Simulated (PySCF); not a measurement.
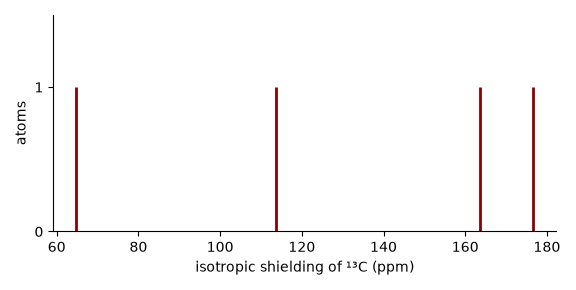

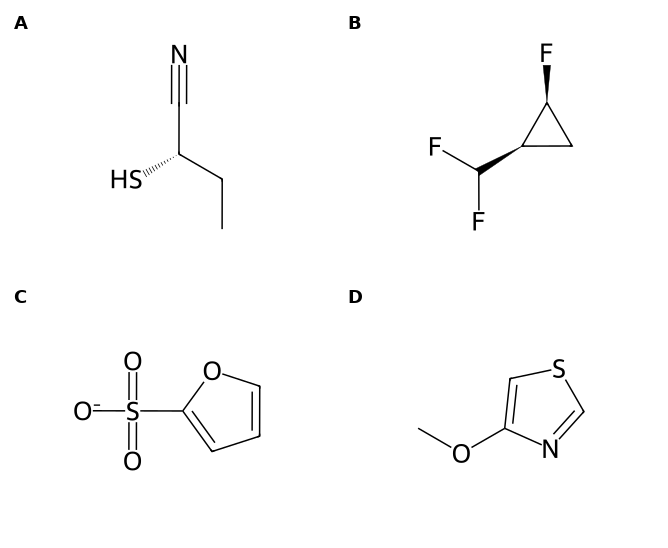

The sticks are computed shieldings of one of the molecules, for one fixed geometry (GFN2-xTB) with near-equal lines merged to their mean. Low shielding means a high chemical shift. Method: GIAO PBE0/pcSseg-1 NMR shielding, non-relativistic, gas phase (PySCF 2.14.0).

### Which molecule gives this pattern?

B, `FC(F)[C@@H]1C[C@@H]1F`. Its 4 C atoms give lines at 64.7, 113.6, 163.6, 176.7 ppm.

Run times: 4 timed runs behind this (PBE0/pcSseg-1 NMR shielding; inputs of 12 to 13 atoms) took 10 to 14 s of wall time each, on one thread of various AMD EPYC and Intel Xeon processors. The hosts were shared with other jobs.
